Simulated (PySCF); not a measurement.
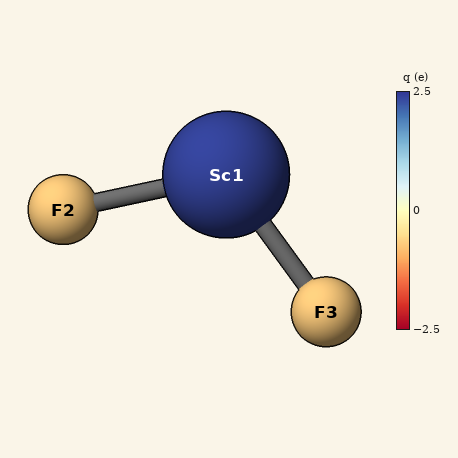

Atoms are coloured by their atomic polar tensor charges. The species has charge +1 and is a spin singlet. Computed geometry: PBE0/def2-TZVP optimisation. Method: RKS-based PBE0, Sc def2-TZVP, F def2-TZVP; non-relativistic; density fitting (PySCF 2.14.0).

Give the atomic polar tensor charges atom by atom.

```
atom  value (e)
 Sc1       2.37
  F2      −0.68
  F3      −0.68
```

The search tried a few shapes and spins; others may lie lower.

Timing: the PySCF run behind this (3 atoms in its input) needed 10 s on 4 threads (processor not recorded).
